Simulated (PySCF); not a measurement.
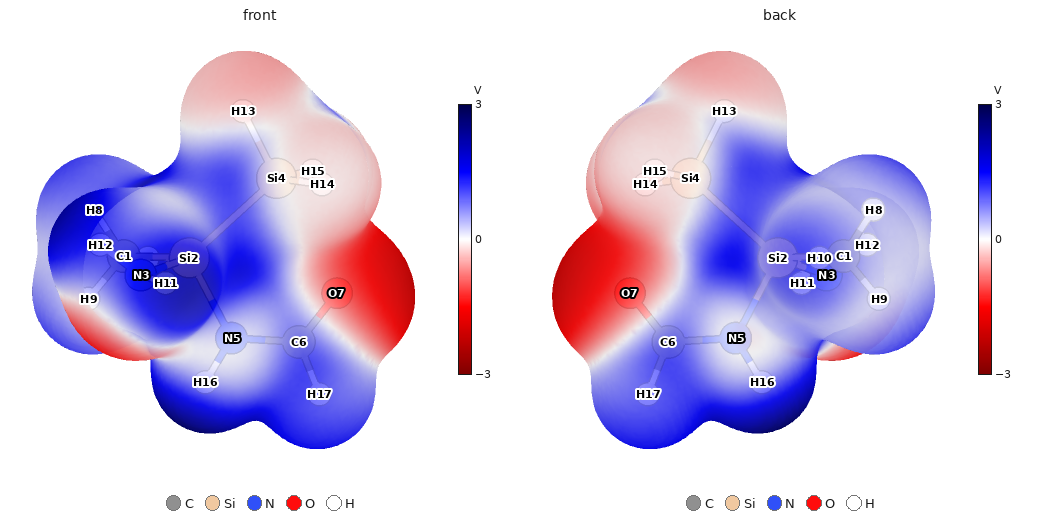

*C$_{2}$H$_{10}$N$_{2}$OSi$_{2}$. The molecular electrostatic potential painted on the density surface at 0.004 e/bohr³, seen from the front and from behind; red is negative and blue positive.*

Geometry: GFN2-xTB.

These are results of PySCF 2.14.0, PBE0/pcSseg-1, SCF density, gas phase, non-relativistic, not measurements.

```xyz
17

C    -0.3372   -2.0183    0.6288
Si    0.2631   -0.3695   -0.1157
N     1.1303   -0.8593   -1.5446
Si    1.0546    1.2946    1.2812
N    -1.1926    0.3338   -0.8792
C    -1.6074    1.5575   -0.5722
O    -1.0707    2.2885    0.2363
H     0.4879   -2.5477    1.0941
H    -0.7613   -2.6725   -0.1282
H    -1.0909   -1.8589    1.3939
H     1.4711   -0.1390   -2.1639
H     1.8502   -1.5548   -1.4289
H     2.3025    0.7532    1.8871
H     1.5160    2.4869    0.5728
H     0.1997    1.5921    2.4247
H    -1.7122   -0.1693   -1.5803
H    -2.5100    1.8950   -1.1159
```

> Describe the electrostatic potential map.

The most negative region (about −2.1 V, or −48 kcal/mol for a unit charge) lies over O7, the most positive (about +2.7 V, or +62 kcal/mol for a unit charge) over H16. O7 is a likely acceptor of a hydrogen bond.

> How polar is the molecule by this calculation?

Its dipole moment is 3.87 D.

Timing: the PBE0/pcSseg-1 NMR shielding run behind this (17 atoms in its input) took 58 s (wall time) on one thread of Arm Neoverse N1, with a peak memory of 0.83 GiB. The host was shared, so the time is rough.
